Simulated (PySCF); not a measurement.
**CH12O2Si4: density, localisation and related maps**

```xyz
19

O     0.5811   -0.7669   -2.0051
Si   -0.0214   -0.6576   -0.4966
Si   -1.1334   -2.6333   -0.1553
C     1.3376   -0.2019    0.7622
Si    2.2922    1.3961    0.3983
O    -1.0725    0.5984   -0.5039
Si   -2.1196    1.6322    0.1568
H     0.9234   -0.0026   -2.4634
H    -1.1948   -3.4975   -1.3382
H    -0.4925   -3.4375    0.8968
H    -2.5233   -2.4489    0.2858
H     0.8835   -0.1162    1.7498
H     2.0472   -1.0275    0.8263
H     3.2541    1.6407    1.4798
H     3.0345    1.2611   -0.8633
H     1.3891    2.5444    0.2937
H    -1.4447    2.9279    0.2332
H    -2.4876    1.1489    1.4887
H    -3.2627    1.6495   -0.7529
```

Geometry: GFN2-xTB.

Theory: PBE0/pcSseg-1, SCF density, gas phase, non-relativistic (PySCF).

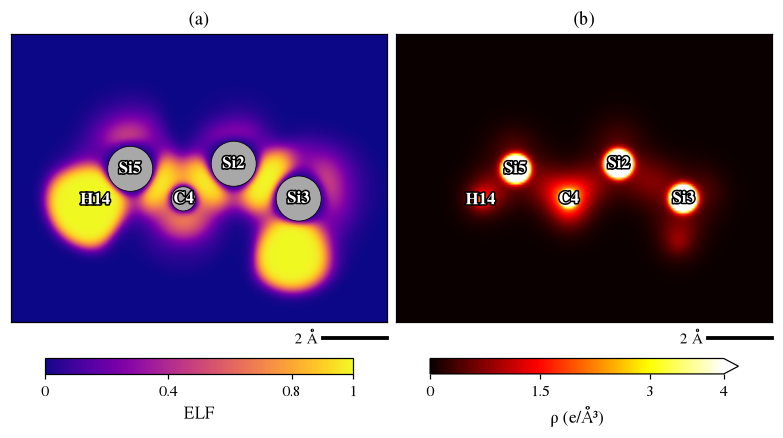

Figure 1. (a) electron localisation function; (b) total electron density on the plane of atoms Si2, C4 and Si5. Grey discs cover the atomic cores in the ELF map.

Q: Describe what can be read from this map.

A: The plane passes through Si, C and H nuclei.
C–Si (1.90 Å): ρ at the midpoint is about 0.89 e/Å³; the ELF peaks at about 0.95 between the atoms, as expected for a shared electron pair.
Si–Si (2.29 Å): the density is about 0.72 e/Å³ at the midpoint; the ELF peaks at about 1 between the atoms (a covalent bond).
Si–H (1.47 Å): ρ at the midpoint is about 0.8 e/Å³; the ELF climbs to about 1 towards the hydrogen, as it does in any bond to H.

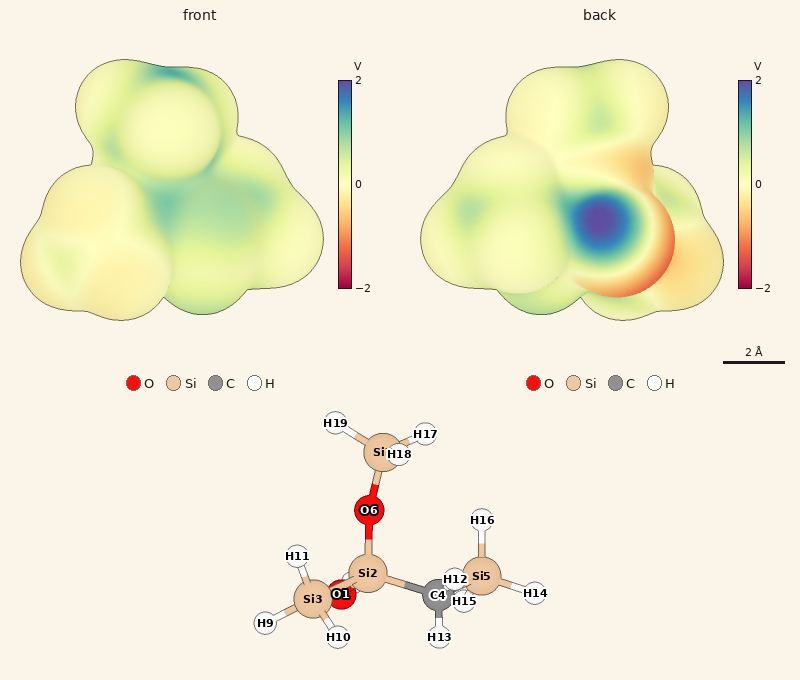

Figure 2. The electrostatic potential painted on the density surface at 0.001 e/bohr³, seen from the front and from behind; the colour scale runs from red (negative) to blue (positive). The bare structure is drawn below in the same view.

Q: Which sites attract a positive test charge, and which a negative one?

A: A positive charge is drawn to the negative regions and a negative charge to the positive ones. The most negative region (about −1.2 V) lies over O1, the most positive (about +1.9 V) over H8. O1 is a likely acceptor of a hydrogen bond.

Q: What dipole moment does the calculation give?

A: Its dipole moment is 1.38 D.

Time and hardware: the PBE0/pcSseg-1 NMR shielding run behind this (19 atoms in its input) needed 37 s on one thread of Intel Xeon 6975P-C, with a peak memory of 0.95 GiB. The host was shared with other jobs, which can slow a run.
